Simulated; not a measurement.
# Single-point calculation, with input and output: AlRu

System: AlRu (slab, 6 atoms in the cell).
Method: DFT, LDA, all-electron LAPW, non-relativistic, no spin polarisation.

It belongs to a series of runs on one base structure; here: no relativity, LAPW. Figures and captions count atoms from 1; the log counts them from 0 in places.

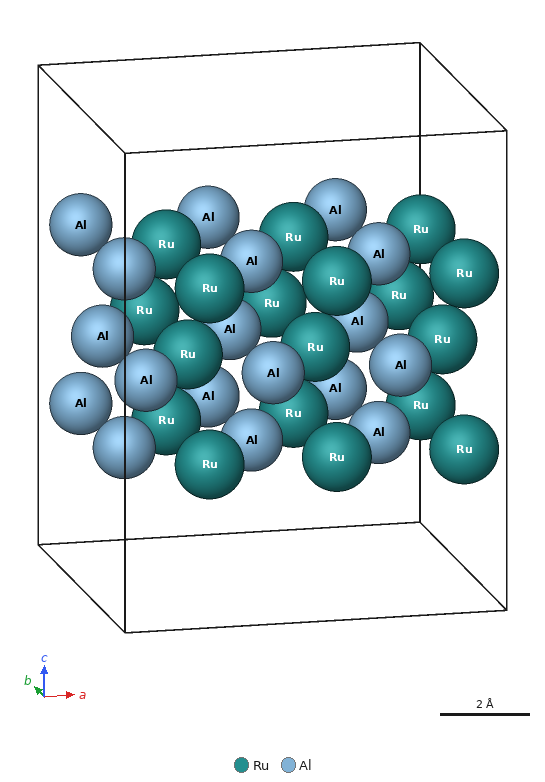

*The structure as given in the input (spheres-only view of the 3 × 2 repeat of the cell, with the vacuum cut short, seen slightly off an axis).*

**Input file**
```yaml
crystal:
  lattice:
    - [2.9535694198, 0.0, 0.0]
    - [0.0, 4.1769779308, 0.0]
    - [0.0, 0.0, 20.177]
  atoms:
    - { symbol: Ru, position: [0.75, 0.25, 0.3984869148] }
    - { symbol: Al, position: [0.25, 0.75, 0.3969466743] }
    - { symbol: Ru, position: [0.75, 0.75, 0.5000000049] }
    - { symbol: Al, position: [0.25, 0.25, 0.4999999843] }
    - { symbol: Ru, position: [0.75, 0.25, 0.6015130796] }
    - { symbol: Al, position: [0.25, 0.75, 0.6030533421] }
kpoints:
  mp_grid: { grid: [12, 9, 1] }
scf:
  occupations: { method: fermi_dirac, width: 0.05 }
hamiltonian:
  xc: lda
  pseudopotentials:
    kind: all_electron
    lapw: { basis_error: 0.001 }
    relativity: none
output:
  forces: true
  stress: true
  eigenvalues: true
efield:
  axis: 3
  amplitude: 0
  dipole_correction: true
```

Run on 2 threads of Intel Xeon (Granite Rapids), 32 GiB of memory available, shared host.

Launched with:
```bash
dft run input.yaml --threads 2 --pin off --max-ram 4096MiB --backend cpu --events-out ev --progress --plain --runs-dir out
```

**Output**
```
LAPW: plane waves up to 8.208 Å⁻¹, error target 1.0e-3 eV per atom; Al in spheres of 1.143 Å, 11 of its electrons in bands, Dirac shells []; Ru in spheres of 1.382 Å, 26 of its electrons in bands, Dirac shells [] (how accurate: hamiltonian.pseudopotentials.lapw.basis_error, Limitations)
Engine: dft, x86_64-unknown-linux-gnu
Pseudopotentials: kind: all_electron
Pseudopotential: Ru, LAPW, valence charge 26, lapw/all_electron/none/Ru, Schrödinger's equation, point nucleus
Pseudopotential: Al, LAPW, valence charge 11, lapw/all_electron/none/Al, Schrödinger's equation, point nucleus
Functional definition: SPW92
  exchange = slater_x
  correlation = pw_c
Crystal: 6 atoms, lattice volume = 248.924 Å³
Basis set: ecut = 256.6676444543787 eV, 2337 PW (Γ), exchange–correlation at level 2
Bands: 67, of which v1, the nominal top of the filled ones, is band 56 counted from 1 (55 counted from 0)
Symmetry: 4 space group operations
k-points: 35 of 108
Non-local potential: Ru, projectors of the file, none
Non-local potential: Al, projectors of the file, none
Initial density: superposition of atomic densities (neutral atoms: chi_scale 0, normalization atom)
Initial wavefunctions: plane waves of lowest kinetic energy (no species holds an atomic orbital)
Functional: x = slater, c = lda
iter 1 solved again at ethr=1.31e-2 eV; its pass at ethr=1.00e-1 eV (dr2=1.46e1 eV) is discarded
SCF iter   1: F=—  HF=-382117.241160 eV  |F-HF|=—  |Δ(HF+E_count)|=         —  Δρ=2.78e-2  dr2=1.46e1  ethr=1.31e-2  p=-0.000 e·Å  D=-3.45e-12 V/Å  ΔV_dip=0.00 eV  dr2_dipole=1.23e-11  V_vac-E_F(+/−)=7.92/7.92 eV  ⟨swp⟩=2.3  Hψ=14586  notcnv=0
efield: sawtooth ramp at fractional position 0.9500 (placed from the atoms, in the widest stretch of the axis that holds none; the zero of the levels goes with the place), width 0.1000; the density the first Hamiltonian is built on has a dipole p = -0.000 e·Å; the dipole correction subtracts the counter field D = -2.97e-12 V/Å, which shifts the + side's vacuum level by +0.00 eV against the − side's; the planar-averaged density in the ramp window peaks in size at 4.0e-6 e/Å³
preconditioner: auto → LDOS  [metal: Δε(μ)=0.008 eV  Ē_g=7.531 eV  σ=0.050 eV  W_gap=0.04  n_scr=50 (ndim 8)  ℏωp=13.5 eV  f_vac=0.606  D(μ)=4.45/eV (n_scr^D=24)  β→1.0]
SCF iter   2: F=—  HF=-382117.659458 eV  |F-HF|=—  |Δ(HF+E_count)|=   4.18e-1  Δρ=3.20e-2  dr2=1.23e1  ethr=1.31e-2  p=0.000 e·Å  D=7.63e-7 V/Å  ΔV_dip=-0.00 eV  dr2_dipole=3.10e-9  V_vac-E_F(+/−)=4.29/4.29 eV  ⟨swp⟩=3.1  Hψ=7517  notcnv=0
iter 3 solved again at ethr=1.37e-4 eV; its pass at ethr=1.11e-2 eV (dr2=1.52e-1 eV) is discarded
SCF iter   3: F=—  HF=-382113.955367 eV  |F-HF|=—  |Δ(HF+E_count)|=    3.70e0  Δρ=5.96e-3  dr2=1.52e-1  ethr=1.37e-4  p=-0.000 e·Å  D=-2.31e-6 V/Å  ΔV_dip=0.00 eV  dr2_dipole=2.57e-11  V_vac-E_F(+/−)=5.49/5.49 eV  ⟨swp⟩=2.8  Hψ=11982  notcnv=0  defer=1
SCF iter   4: F=—  HF=-382113.908477 eV  |F-HF|=—  |Δ(HF+E_count)|=         —  Δρ=1.55e-3  dr2=1.08e-2  ethr=1.37e-4  p=-0.000 e·Å  D=-7.55e-8 V/Å  ΔV_dip=0.00 eV  dr2_dipole=1.57e-11  V_vac-E_F(+/−)=4.98/4.98 eV  ⟨swp⟩=3.0  Hψ=7305  notcnv=0
the basis was enlarged: its passes take 825.7 KiB over the memory plan, 2 of 2 planned eigensolver slots
SCF iter   5: F=—  HF=-382113.906647 eV  |F-HF|=—  |Δ(HF+E_count)|=   1.83e-3  Δρ=5.57e-4  dr2=3.18e-3  ethr=9.71e-6  p=-0.000 e·Å  D=-1.72e-7 V/Å  ΔV_dip=0.00 eV  dr2_dipole=1.92e-12  V_vac-E_F(+/−)=4.97/4.97 eV  ⟨swp⟩=3.0  Hψ=6868  notcnv=0
SCF iter   6: F=—  HF=-382113.905961 eV  |F-HF|=—  |Δ(HF+E_count)|=   6.85e-4  Δρ=2.10e-4  dr2=4.45e-4  ethr=2.86e-6  p=0.000 e·Å  D=3.18e-9 V/Å  ΔV_dip=-0.00 eV  dr2_dipole=2.48e-14  V_vac-E_F(+/−)=4.95/4.95 eV  ⟨swp⟩=2.0  Hψ=6746  notcnv=0
SCF iter   7: F=—  HF=-382113.905926 eV  |F-HF|=—  |Δ(HF+E_count)|=   3.53e-5  Δρ=5.55e-5  dr2=1.60e-5  ethr=4.01e-7  p=0.000 e·Å  D=4.44e-9 V/Å  ΔV_dip=-0.00 eV  dr2_dipole=1.16e-15  V_vac-E_F(+/−)=4.95/4.95 eV  ⟨swp⟩=2.0  Hψ=6709  notcnv=0
SCF iter   8: F=—  HF=-382113.905929 eV  |F-HF|=—  |Δ(HF+E_count)|=   2.67e-6  Δρ=1.21e-5  dr2=1.04e-6  ethr=1.44e-8  p=0.000 e·Å  D=6.04e-9 V/Å  ΔV_dip=-0.00 eV  dr2_dipole=2.65e-15  V_vac-E_F(+/−)=4.95/4.95 eV  ⟨swp⟩=2.5  Hψ=6754  notcnv=0
SCF iter   9: F=-382113.905929 eV  HF=-382113.905929 eV  |F-HF|=2.40e-8  |Δ(HF+E_count)|=   2.39e-9  Δρ=3.62e-6  dr2=5.18e-8  ethr=9.33e-10  p=0.000 e·Å  D=4.63e-9 V/Å  ΔV_dip=-0.00 eV  dr2_dipole=1.41e-16  V_vac-E_F(+/−)=4.96/4.96 eV  ⟨swp⟩=3.0  Hψ=7218  notcnv=0
SCF 1 converged in 9 iterations: F = -382113.905929 eV  dr2 = 5.18e-8
SCF converged after 9 iterations
Free energy (F): -382113.905929 eV
Harris-Foulkes:  -382113.905929 eV  (|F-HF|=2.40e-8)
Internal energy: -382113.859169 eV  (E = F + TS)
E sigma→0 (E₀):  -382113.882549 eV
Entropy (-TS):   -0.046760 eV (-7.793 meV/atom)
Fermi energy:    2.579808 eV
Dipole field:    D = 0.000000 V/Å  (p = 0.000000 e·Å, saw-weighted, corrected)
Work function:   Φ+ = 4.9558 eV   Φ− = 4.9558 eV
Levels:          The Fermi level and band energies are counted from a zero that moves with the ramp; work functions are not
--- Per-component energies (eV) ---
  E_band       = -10842.271320
  E_kinetic    = 381813.006041
  E_xc         = -11793.585965
  E_efield     = 0.000000  (sawtooth field / dipole correction)
  E_electrostatic = -752133.279245  (all electrons and nuclei)
  E_smearing   = -0.046760  (= −TS)
  E_closure    = 0.000000  (closes the sum)
  E_atoms      = -382070.276445  (free atoms, spherical and without spin; not in F)
  Σ components = -382113.905929   (vs F -382113.905929, Δ=0.00e0)
  Basis errors (estimates in eV, not in F): energy 3.6e-4 per atom: plane waves 3.3e-4 (1.9e-4 summed), levels above the bands 1.0e-61, relativity 0.0e0, radial functions 3.4e-5, core shells 5.2e-7; eigenvalues (radial functions only) 1.7e-6; not estimated: angular momenta, meshes, grids; target (lapw.basis_error) 1.0e-3; muffin-tin radii Al 1.143 Å, Ru 1.382 Å
--- Forces (eV/Å), atoms counted from 1 ---
  atom   1  Ru     0.00000000     0.00000000    -0.31314479
  atom   2  Al     0.00000000     0.00000000     0.01709430
  atom   3  Ru     0.00000000     0.00000000     0.00000070
  atom   4  Al     0.00000000     0.00000000     0.00000269
  atom   5  Ru     0.00000000     0.00000000     0.31314304
  atom   6  Al     0.00000000     0.00000000    -0.01709591
  max |Σ_I F_I| component: 2.71e-8 eV/Å
--- Stress (GPa, compression-positive) ---
       -1.572898       0.000000       0.000000
        0.000000      -2.426513       0.000000
        0.000000       0.000000       0.781346
  P = ⅓ Tr σ = -1.0727 GPa (-10.727 kbar)
--- Band table (eV; the first three rows and the last of 35) ---
  k-point 0: bands = ["-269.8952", "-269.8946", "-269.8579", "-269.8383", "-269.8311", "-269.7671", "-269.7671", "-269.7376", "-269.7376", "-269.7165", "-269.7165", "-269.7147", "-269.7147", "-269.6778", "-269.6778", "-98.3902", "-98.3902", "-98.0980", "-63.8978", "-63.7039", "-63.7007", "-61.1109", "-61.1099", "-61.0619", "-61.0619", "-61.0518", "-61.0517", "-60.7954", "-60.7815", "-60.7662", "-37.8622", "-37.8205", "-37.6658", "-37.5880", "-37.5717", "-37.5486", "-37.5407", "-37.4929", "-37.4907", "-6.1593", "-4.3442", "-3.4112", "-1.1070", "-0.8865", "-0.5384", "-0.4892", "0.2432", "1.2572", "1.4145", "1.4527", "1.4761", "2.0266", "2.1311", "2.2229", "2.3784", "2.5190", "2.5685", "2.7149", "3.0595", "5.8365", "7.0421", "7.3113", "7.9257", "8.1525", "8.7235", "8.8203", "9.4386"]
  k-point 1: bands = ["-269.8952", "-269.8946", "-269.8579", "-269.8383", "-269.8311", "-269.7671", "-269.7671", "-269.7376", "-269.7376", "-269.7165", "-269.7165", "-269.7147", "-269.7147", "-269.6778", "-269.6778", "-98.3902", "-98.3902", "-98.0980", "-63.8976", "-63.7040", "-63.7011", "-61.1109", "-61.1099", "-61.0619", "-61.0619", "-61.0516", "-61.0515", "-60.7952", "-60.7815", "-60.7662", "-37.8650", "-37.8225", "-37.6656", "-37.5860", "-37.5750", "-37.5442", "-37.5416", "-37.4930", "-37.4910", "-6.0424", "-4.2311", "-3.3251", "-1.1433", "-0.9471", "-0.6371", "-0.4995", "0.2395", "1.2112", "1.4078", "1.4273", "1.4436", "1.7201", "2.1632", "2.1792", "2.2960", "2.6250", "2.7284", "2.8184", "2.9431", "5.4911", "7.0836", "7.3386", "7.4167", "8.2587", "9.0504", "9.2653", "9.5238"]
  k-point 2: bands = ["-269.8952", "-269.8946", "-269.8579", "-269.8383", "-269.8311", "-269.7671", "-269.7671", "-269.7376", "-269.7376", "-269.7165", "-269.7165", "-269.7147", "-269.7147", "-269.6778", "-269.6778", "-98.3902", "-98.3902", "-98.0980", "-63.8973", "-63.7044", "-63.7022", "-61.1109", "-61.1099", "-61.0619", "-61.0619", "-61.0510", "-61.0510", "-60.7947", "-60.7815", "-60.7662", "-37.8717", "-37.8276", "-37.6651", "-37.5821", "-37.5796", "-37.5431", "-37.5365", "-37.4930", "-37.4917", "-5.6998", "-3.9011", "-3.1297", "-1.4146", "-1.1264", "-0.7350", "-0.4140", "0.1544", "0.9237", "1.3081", "1.3186", "1.3872", "1.4770", "1.9910", "2.0795", "2.2403", "2.7461", "2.7508", "2.9049", "3.0940", "5.1342", "6.3926", "7.4224", "7.7256", "8.4303", "8.5089", "9.8017", "10.1688"]
  k-point 34: bands = ["-269.8952", "-269.8946", "-269.8579", "-269.8383", "-269.8311", "-269.7671", "-269.7671", "-269.7376", "-269.7376", "-269.7165", "-269.7165", "-269.7147", "-269.7147", "-269.6778", "-269.6778", "-98.3895", "-98.3895", "-98.0973", "-63.8684", "-63.6774", "-63.6769", "-61.1103", "-61.1101", "-61.0703", "-61.0698", "-61.0510", "-61.0510", "-60.7946", "-60.7898", "-60.7665", "-37.9259", "-37.8499", "-37.8048", "-37.7463", "-37.7451", "-37.5579", "-37.5492", "-37.5175", "-37.5011", "-3.3761", "-3.0747", "-2.4704", "-0.8195", "-0.4480", "-0.3506", "-0.0172", "0.5744", "0.5866", "1.0376", "1.2180", "1.4462", "1.7205", "2.0067", "2.5043", "2.5346", "2.7489", "3.6371", "3.7016", "4.6049", "4.6802", "6.2782", "6.3379", "8.0785", "8.3028", "9.4010", "9.4254", "10.1788"]
```

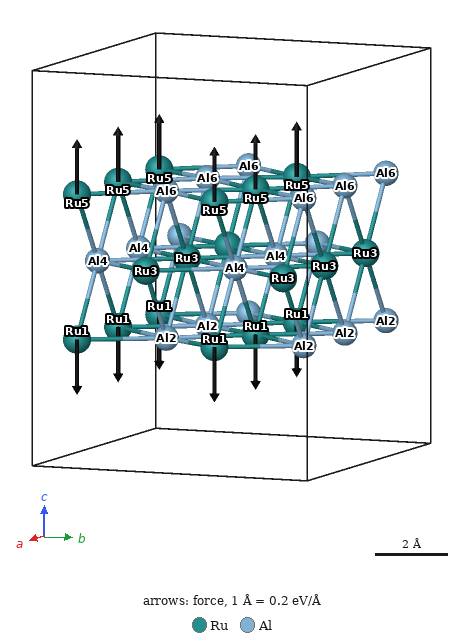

*Forces on the atoms as black arrows (ball-and-stick view of the 3 × 2 repeat of the cell, with the vacuum cut short, seen slightly off an axis; atoms are numbered from 1 in the order of the input); the smallest are left out.*

The largest act on Ru1, Ru5 (0.31 eV/Å). The geometry is not a stationary point of this energy.

**Summary**

| quantity | value |
| --- | --- |
| outcome | converged |
| electrons in bands (core shells apart) | 111 |
| free energy | −382113.9059 eV |
| Fermi energy | 2.580 eV |
| largest force (length of the vector) | 0.313 eV/Å |
| wall time | 74 s (CPU time 2.4 min) |
| peak memory | 1.1 GiB |
